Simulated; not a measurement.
**Single-point calculation of Al2Si**

System: Al2Si (Pmn2₁, 6 atoms in the cell).
Method: DFT, PBE, paw_fr, spin-orbit coupling.

The structure was built on a prototype by a generator; it need not be a known phase.

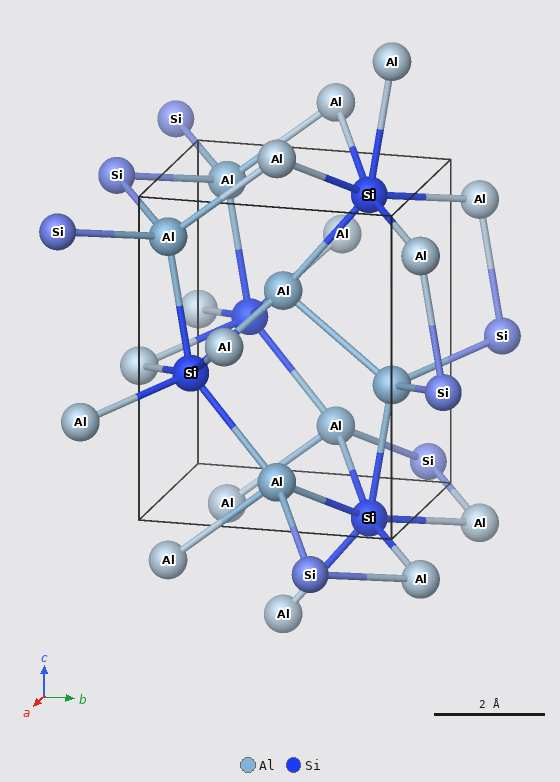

**Figure 1.** The structure (ball-and-stick view of the cell of the calculation, seen slightly off an axis; neighbours outside the cell are drawn fainter). Near neighbours in the crystal (not all of them lie inside the picture): Al has 1 Al at 2.64 Å and 3 Si at 2.54 to 2.60 Å; Si has 6 Al at 2.54 to 2.60 Å.

Summary

```csv
quantity,value
outcome,converged
space group (tolerance 0.01 Å),Pmn2₁ (31)
electrons treated,20
free energy,−3420.2601 eV
Fermi energy,6.312 eV
gap on the k-point mesh,none (metallic)
net moment of the cell,0.00 μB
integrated absolute moment,0.00 μB
pressure,−0.04 GPa
largest force (length of the vector),0.010 eV/Å
hardware,"1 thread of Arm Neoverse V2, 112 GiB of memory available, shared host"
wall time,1.9 min
peak memory,1 GiB
```

These settings are looser than, or depart from, a standard set-up, so the numbers are not reference values for this system. The input asks for low accuracy.

Input file
```yaml
crystal:
  lattice:
    - [3.9685537995, 0.0, 0.0]
    - [0.0, 4.8005168486, 0.0]
    - [0.0, 0.0, 6.1433187492]
  atoms:
    - { symbol: Al, position: [0.0, 0.1151088258, 0.8833913137] }
    - { symbol: Al, position: [0.5, 0.4540028737, 0.6495808013] }
    - { symbol: Al, position: [0.0, 0.5459971263, 0.1495808013] }
    - { symbol: Al, position: [0.5, 0.8848911742, 0.3833913137] }
    - { symbol: Si, position: [0.0, 0.2049945943, 0.466438756] }
    - { symbol: Si, position: [0.5, 0.7950054057, 0.966438756] }
kpoints:
  mp_grid: { grid: [10, 8, 6] }
hamiltonian:
  xc: pbe
  pseudopotentials: { kind: paw_fr }
scf:
  occupations: { method: cold, width: 0.005 }
output:
  forces: true
  eigenvalues: true
  stress: true
accuracy: low
magnetization:
  noncollinear: true
  spin_orbit: true
```

Command:
```bash
dft run input.yaml --threads 1 --pin off --max-ram 2560MiB --backend cpu --events-out ev --progress --plain --runs-dir out
```

What the program printed
```
Engine: dft, aarch64-unknown-linux-gnu
Pseudopotentials: kind: paw_fr
Pseudopotential: Al, paw_fr, valence charge 3, recommended cutoff 420 eV (normal), Al.paw#standard-fr
Pseudopotential: Si, paw_fr, valence charge 4, recommended cutoff 420 eV (normal), Si.paw#standard-fr
Functional definition: PBE
  parameter kappa = 0.804
  parameter beta = 0.06672455060314922
  exchange = pbe_x(kappa = kappa, mu = beta*pi^2/3)
  correlation = pbe_c(beta = beta)
non-collinear run that drives no moment, with spin-orbit: no starting moment large enough to seed its density (crystal.atoms[].spin), no starting occupations that ask for one, no magnetisation constraint and no magnetic field, so the semilocal B_xc is pinned to zero
Crystal: 6 atoms, lattice volume = 117.037 Å³
Basis set: ecut = 420 eV, 2305 PW (Γ), exchange–correlation on 54×72×90 points (8 copies of the dense FFT grid, shifted against one another)
Bands: 32, of which v1, the nominal top of the filled ones, is band 20 counted from 1 (19 counted from 0)
Symmetry: 4 space group operations + 4 with time reversal
Magnetic group: BNS 31.124 (UNI 222), of the structure as read, at distance tolerance 4.9e-5 Å
k-points: 120 of 480 (time reversal used)
Projection manifold: j_resolved (fully-relativistic pseudo-atomic orbitals)
Non-local potential: Al, projectors of the file, l = 0: 2, l = 1: 4, l = 2: 2
Non-local potential: Si, projectors of the file, l = 0: 2, l = 1: 4, l = 2: 4
PAW form: soft (Blöchl's): semilocal exchange-correlation on the pseudo side does not see the compensation charge
PAW one-centre angular grid: Al, 110 points (default); XC on 64 Gauss nodes
PAW one-centre angular grid: Si, 110 points (default); XC on 64 Gauss nodes
Initial density: superposition of atomic densities (chi_scale 0.1, normalization cell, long waves kept (reshape's long-wave potential 0.00 eV rms))
Initial wavefunctions: pseudopotential atomic-orbital guess
Functional: x = pbe(κ = 0.804, μ = 0.2195149727645171), c = pbe(β = 0.06672455060314922)
SCF iter   1: F=—  HF=-3420.527273 eV  |F-HF|=—  |Δ(HF+E_count)|=         —  Δρ=2.72e-2  dr2=1.11e0  dr2_m=0.00e0 (ungated)  ethr=3.10e-3  |M|=0.00e0 ∫|m|=0.00e0 μB  |m|>n=0.0e0 m-floor=0.0e0 τ_xc=0.0e0  β_m=0.30  ⟨swp⟩=6.4  Hψ=22920  notcnv=0  defer=22
preconditioner: auto → Kerker (q_TF=auto, 2.032 Å⁻¹)  [metal: Δε(μ)=0.002 eV  Ē_g=6.729 eV  σ=0.005 eV  W_gap=0.32  n_scr=14 (ndim 8)  ℏωp=15.4 eV  f_vac=0.000  D(μ)=8.21/eV (n_scr^D=86)]
spin=Noncollinear: Kerker preconditioning applied to the charge; magnetization (m_x, m_y, m_z) channels mix plain (no charge-response kernel on spin).
SCF iter   2: F=—  HF=-3420.418259 eV  |F-HF|=—  |Δ(HF+E_count)|=   1.09e-1  S|Δr|=    0.00e0  Δρ=2.09e-2  dr2=6.34e-1  dr2_m=0.00e0 (ungated)  ethr=3.10e-3  |M|=0.00e0 ∫|m|=0.00e0 μB  |m|>n=0.0e0 m-floor=0.0e0 τ_xc=0.0e0  β_m=0.65  ⟨swp⟩=1.0  Hψ=4800  notcnv=0  defer=55
preconditioner: auto → none  [insulator: Δε(μ)=0.010 eV  Ē_g=6.708 eV  σ=0.005 eV  W_gap=0.58  n_scr=14 (ndim 8)  ℏωp=15.4 eV  f_vac=0.000  D(μ)=5.73/eV (n_scr^D=50)  ε∞_Penn≈6.2]
SCF iter   3: F=—  HF=-3420.261015 eV  |F-HF|=—  |Δ(HF+E_count)|=   1.57e-1  S|Δr|=    0.00e0  Δρ=1.74e-3  dr2=6.59e-3  dr2_m=0.00e0 (ungated)  ethr=3.10e-3  |M|=0.00e0 ∫|m|=0.00e0 μB  |m|>n=0.0e0 m-floor=0.0e0 τ_xc=0.0e0  β_m=0.66  ⟨swp⟩=2.9  Hψ=5993  notcnv=0  defer=55
SCF iter   4: F=—  HF=-3420.260273 eV  |F-HF|=—  |Δ(HF+E_count)|=   7.42e-4  S|Δr|=    0.00e0  Δρ=6.88e-4  dr2=1.26e-3  dr2_m=0.00e0 (ungated)  ethr=3.29e-5  |M|=0.00e0 ∫|m|=0.00e0 μB  |m|>n=0.0e0 m-floor=0.0e0 τ_xc=0.0e0  β_m=0.63  ⟨swp⟩=2.8  Hψ=6582  notcnv=0  defer=764
SCF iter   5: F=—  HF=-3420.260105 eV  |F-HF|=—  |Δ(HF+E_count)|=   1.68e-4  S|Δr|=    0.00e0  Δρ=2.73e-4  dr2=2.14e-4  dr2_m=0.00e0 (ungated)  ethr=6.30e-6  |M|=0.00e0 ∫|m|=0.00e0 μB  |m|>n=0.0e0 m-floor=0.0e0 τ_xc=0.0e0  β_m=0.57  ⟨swp⟩=2.5  Hψ=5879  notcnv=0  defer=764
SCF iter   6: F=—  HF=-3420.260070 eV  |F-HF|=—  |Δ(HF+E_count)|=   3.48e-5  S|Δr|=    0.00e0  Δρ=6.40e-5  dr2=5.70e-6  dr2_m=0.00e0 (ungated)  ethr=1.07e-6  |M|=0.00e0 ∫|m|=0.00e0 μB  |m|>n=0.0e0 m-floor=0.0e0 τ_xc=0.0e0  β_m=0.57  ⟨swp⟩=2.0  Hψ=5566  notcnv=0  defer=764
SCF iter   7: F=—  HF=-3420.260086 eV  |F-HF|=—  |Δ(HF+E_count)|=   1.59e-5  S|Δr|=    0.00e0  Δρ=1.59e-5  dr2=3.06e-7  dr2_m=0.00e0 (ungated)  ethr=2.85e-8  |M|=0.00e0 ∫|m|=0.00e0 μB  |m|>n=0.0e0 m-floor=0.0e0 τ_xc=0.0e0  β_m=0.66  ⟨swp⟩=2.5  Hψ=6142  notcnv=0  defer=764
SCF iter   8: F=-3420.260087 eV  HF=-3420.260087 eV  |F-HF|=1.37e-8  |Δ(HF+E_count)|=   3.97e-7  S|Δr|=    0.00e0  Δρ=3.73e-6  dr2=1.69e-8  dr2_m=0.00e0 (ungated)  ethr=5.00e-10  |M|=0.00e0 ∫|m|=0.00e0 μB  |m|>n=0.0e0 m-floor=0.0e0 τ_xc=0.0e0  ⟨swp⟩=10.8  Hψ=19304  notcnv=0
SCF 1 converged in 8 iterations: F = -3420.260087 eV  dr2 = 1.69e-8
  greatest PAW one-centre occupation: 0.650 electrons in one spin orbital (limit 2), on the Si atom at site 5 (counted from 0), in its partial waves of l = 0
```

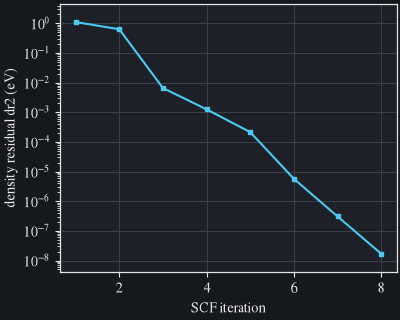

**Figure 2.** Convergence of the self-consistent field: density residual dr2 against the SCF iteration. The residual falls at every step.

```
SCF converged after 8 iterations
Stability not checked: this state was not tested for a lower state beside it, because cold or Methfessel-Paxton smearing, or corrected tetrahedra, fill the levels in a way that the test cannot read (fill_not_monotonic; see scf.lower_state_search)
Magnetization: |M| = 0.0000 μB,  M = (+0.0000, +0.0000, +0.0000) μB
Absolute magnetization: 0.0000 μB (∫|m|)
  site 0: m = (+0.0000, +0.0000, +0.0000) μB, |m| = 0.0000 μB  (R = 1.06 Å)
  site 1: m = (+0.0000, +0.0000, +0.0000) μB, |m| = 0.0000 μB  (R = 1.05 Å)
  site 2: m = (+0.0000, +0.0000, +0.0000) μB, |m| = 0.0000 μB  (R = 1.05 Å)
  site 3: m = (+0.0000, +0.0000, +0.0000) μB, |m| = 0.0000 μB  (R = 1.06 Å)
  site 4: m = (+0.0000, +0.0000, +0.0000) μB, |m| = 0.0000 μB  (R = 1.05 Å)
  site 5: m = (+0.0000, +0.0000, +0.0000) μB, |m| = 0.0000 μB  (R = 1.05 Å)
Free energy (F): -3420.260087 eV
Harris-Foulkes:  -3420.260087 eV  (|F-HF|=1.37e-8)
Internal energy: -3420.260050 eV  (E = F + TS)
E sigma→0 (E₀):  -3420.260074 eV
Entropy (-TS):   -0.000037 eV (-0.006 meV/atom)
Fermi energy:    6.311854 eV
Step filling:    the computed levels leave a gap of 0.0013 eV = 0.3 smearing widths at the electron count; against every level under it full and every level over it empty, smearing changes F+E_penalty+E_count by -0.013 meV and its σ→0 estimate by -2.71e-4 meV
--- Per-component energies (eV) ---
  E_band       = 36.314434
  E_kinetic    = 165.700744
  E_local      = -38.441920  (includes V_loc(G=0)·N_el)
  E_nonlocal   = 94.589065
  E_hartree    = 19.567823
  E_xc         = -266.292825
  E_vxc        = -205.294321  (∫ρ·V_xc dr)
  E_paw        = -2894.685341  (= ΣΔE_a)
  E_vpaw       = -19.375000  (= ΣTr[D̂ρ^β])
  E_aug_tail   = 0.000005  (compensation charges beyond the density's cutoff)
  E_ewald      = -500.697601
  E_smearing   = -0.000037  (= −TS)
  E_closure    = -0.000000  (closes the sum)
  Σ components = -3420.260087   (vs F -3420.260087, Δ=0.00e0)
--- Forces (eV/Å), atoms counted from 1 ---
  atom   1  Al     0.00000000    -0.00222559    -0.00044642
  atom   2  Al     0.00000000     0.00234484    -0.00249377
  atom   3  Al     0.00000000    -0.00234484    -0.00249377
  atom   4  Al     0.00000000     0.00222559    -0.00044642
  atom   5  Si    -0.00000000     0.00920376     0.00293647
  atom   6  Si    -0.00000000    -0.00920376     0.00293647
  max |Σ_I F_I| component: 7.44e-6 eV/Å
--- Stress (GPa, compression-positive) ---
       -0.046769       0.000000       0.000000
        0.000000      -0.079336       0.000000
        0.000000       0.000000       0.005359
  P = ⅓ Tr σ = -0.0402 GPa (-0.402 kbar)
--- Band table (eV; the first three rows and the last of 120) ---
  k-point 0: bands = ["-4.6742", "-4.6742", "-2.1237", "-2.1237", "-0.1205", "-0.1205", "1.9897", "1.9897", "2.3434", "2.3434", "3.8165", "3.8165", "4.6118", "4.6118", "4.6632", "4.6632", "4.9021", "4.9021", "5.8280", "5.8280", "5.8293", "5.8293", "7.5260", "7.5260", "8.3727", "8.3727", "8.3862", "8.3862", "9.5802", "9.5802", "10.2565", "10.2565"]
  k-point 1: bands = ["-4.5768", "-4.5768", "-2.5131", "-2.5131", "0.3014", "0.3014", "2.0812", "2.0812", "2.5819", "2.5819", "3.6422", "3.6422", "3.9004", "3.9004", "4.2688", "4.2688", "5.5707", "5.5707", "5.9597", "5.9597", "6.0629", "6.0629", "7.8599", "7.8599", "7.9797", "7.9797", "8.6877", "8.6877", "8.8866", "8.8866", "10.3083", "10.3083"]
  k-point 2: bands = ["-4.2875", "-4.2875", "-3.1961", "-3.1961", "1.0529", "1.0529", "2.3254", "2.3254", "2.7140", "2.7140", "3.1252", "3.1252", "3.8325", "3.8325", "4.1482", "4.1482", "5.0533", "5.0533", "6.1616", "6.1616", "6.4566", "6.4566", "7.3518", "7.3518", "8.2628", "8.2628", "9.0736", "9.0736", "9.3383", "9.3383", "10.3631", "10.3631"]
  k-point 119: bands = ["-1.7704", "-1.7704", "-1.7697", "-1.7697", "0.2956", "0.2956", "0.2969", "0.2969", "0.7182", "0.7182", "0.7195", "0.7195", "2.0694", "2.0694", "2.0718", "2.0718", "6.1455", "6.1455", "6.1458", "6.1458", "8.0172", "8.0172", "8.0184", "8.0184", "8.4127", "8.4127", "8.4231", "8.4231", "9.0665", "9.0665", "9.0723", "9.0723"]
```
